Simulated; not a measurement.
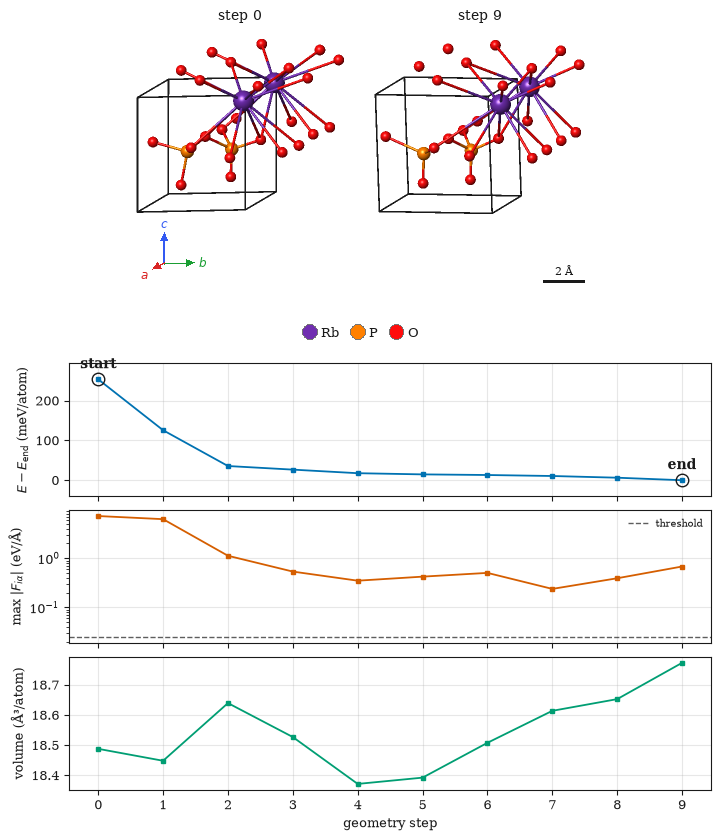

First and last geometry of a relaxation of solid RbP₂O₅ (a generated structure, set up in P1) (coarse preliminary run), with the history of the run. Style: ball-and-stick. Shown: the cell of the calculation, reduced to other axes, slightly off an axis. Lengths and directions refer to the drawn axes.

Method: DFT PBE, scalar-relativistic, plane waves, PAW.

Input file:
```yaml
crystal:
  lattice:
    - [5.4682732483, -0.0289146046, -0.0494774149]
    - [-2.7591774063, 4.7298439444, 0.0556479767]
    - [-0.0521728979, 0.0376353591, 5.7368732061]
  atoms:
    - { symbol: Rb, position: [-0.0143495505, 0.0035432778, 0.9502179791] }
    - { symbol: P, position: [0.3359893687, 0.6468770805, 0.4339522038] }
    - { symbol: P, position: [0.6961892092, 0.3271335465, 0.4696164752] }
    - { symbol: O, position: [0.3269274502, 0.6469619241, 0.1915649856] }
    - { symbol: O, position: [1.0034036341, 0.5247156823, 0.5666984732] }
    - { symbol: O, position: [0.5012406571, 0.5016186024, 0.5317535309] }
    - { symbol: O, position: [0.4914543537, -0.0076869774, 0.5529465968] }
    - { symbol: O, position: [0.6591448775, 0.3568368638, 0.1739547655] }
basis:
  ecutwfc: 420
kpoints:
  mp_grid: { grid: [6, 6, 4] }
hamiltonian:
  xc: pbe
scf:
  occupations: { method: gaussian, width: 0.2 }
  lower_state_search: "off"
output:
  forces: true
  stress: true
  eigenvalues: true
relax:
  adjacent_minimum: "off"
  f_tol: 0.025
  max_steps: 60
  cell: { stress_tol: 0.25 }
```

Run as
```bash
dft run input.yaml --threads 1 --pin off --max-ram 2560MiB --backend cpu --events-out ev --progress --plain --runs-dir out
```

### Read the history and describe the run.

The run was cut off at its time limit before the relaxation converged, so the last structure is only a point on the way. The largest move relative to the cell is that of Rb1, 0.72 Å along [1 2 0]. Largest moves by element: Rb 0.72 Å, O 0.36 Å, P 0.26 Å. The drawn cell changes as follows: a 5.426 → 5.100 Å (−6.0 %), b 5.469 → 5.661 Å (+3.5 %), c 5.737 → 5.843 Å (+1.8 %), α 91.0° → 94.5°, β 90.1° → 90.7°, γ 119.6° → 116.6°; the volume changes by +1.5 %. Some distances before and after: Rb1–O8 3.504 → 4.520 Å, Rb1–O4 3.566 → 2.832 Å, Rb1–O4 (another image) 3.352 → 3.895 Å, Rb1–O4 (another image) 3.409 → 3.865 Å. Bond angles that change, for instance: O5–P3–O7 123.5° → 101.8°, O6–P3–O8 92.0° → 109.7°, O5–Rb1–O8 103.3° → 118.8°. The space group stays P1 (No. 1). The energy falls by 254 meV per atom in 9 geometry steps. The largest force component goes from 7.2 to 0.68 eV/Å. Pressure: 1.88 GPa at the start and 0.46 GPa at the end.

Timing: the PBE cell relaxation behind this (8 atoms in its input) was stopped at its time limit after 8.4 min of wall time on one thread of Arm Neoverse V1, with a peak memory of 0.54 GiB. The host was shared, and the program was a development build.
